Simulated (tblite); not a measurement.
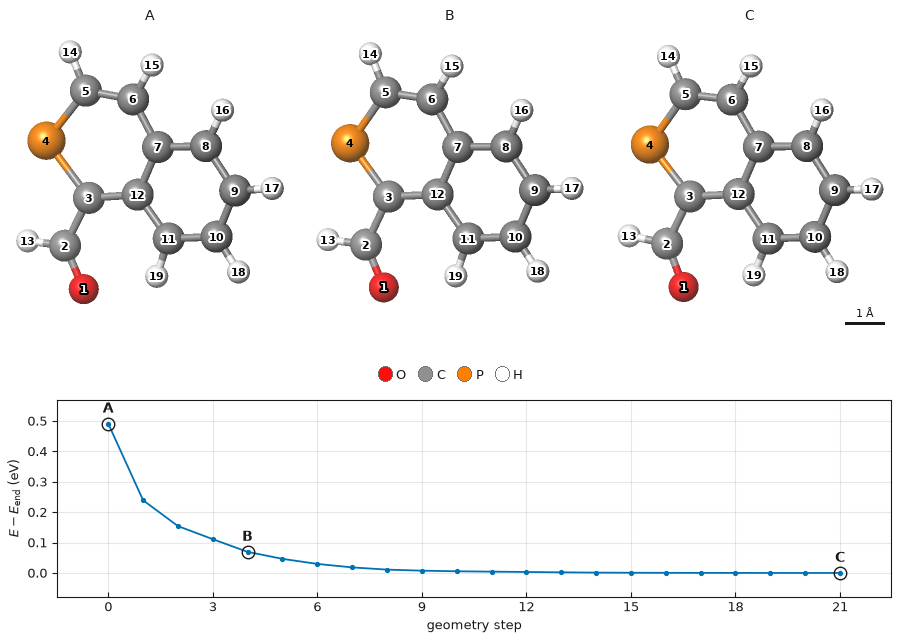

Frames of a relaxation of C10H7OP, marked on the history of the run. A ball-and-stick model, seen from a free direction.

Theory: GFN2-xTB geometry optimisation, gas phase (tblite 0.8.0). 

### What happens along the run?

The energy falls by 0.491 eV in 21 geometry steps. The atom that moves furthest after the best rigid fit is H13 (0.15 Å). By element the largest moves are H 0.15 Å, P 0.14 Å, C 0.09 Å, O 0.06 Å. Near-neighbour distances that change, for instance: C3–P4 1.879 → 1.738 Å, P4–C5 1.812 → 1.751 Å, C10–C11 1.401 → 1.369 Å, C9–C10 1.371 → 1.400 Å. Bond angles that change, for instance: C3–C2–H13 115.4° → 110.8°, C10–C11–H19 115.4° → 119.8°, C5–C6–H15 114.9° → 118.6°. From step 0 to 4: P4 moves most (0.12 Å), energy −0.422 eV. From step 4 to 21: H13 moves most (0.11 Å), energy −0.069 eV.

| step | E − E(0), eV |
| --- | --- |
| 0 | 0.0000 |
| 1 | -0.2521 |
| 2 | -0.3370 |
| 3 | -0.3800 |
| 4 | -0.4218 |
| 5 | -0.4448 |
| 6 | -0.4614 |
| 7 | -0.4729 |
| 8 | -0.4801 |
| 9 | -0.4836 |
| 10 | -0.4856 |
| 11 | -0.4868 |
| 12 | -0.4879 |
| 13 | -0.4891 |
| 14 | -0.4900 |
| 15 | -0.4905 |
| 16 | -0.4907 |
| 17 | -0.4909 |
| 18 | -0.4910 |
| 19 | -0.4910 |
| 20 | -0.4911 |
| 21 | -0.4911 |

Cost: the GFN2-xTB geometry optimisation behind this (19 atoms in its input) took 0.22 s (wall time) on one thread of Arm Neoverse V1, with a peak memory of 0.18 GiB. The host was shared with other jobs.
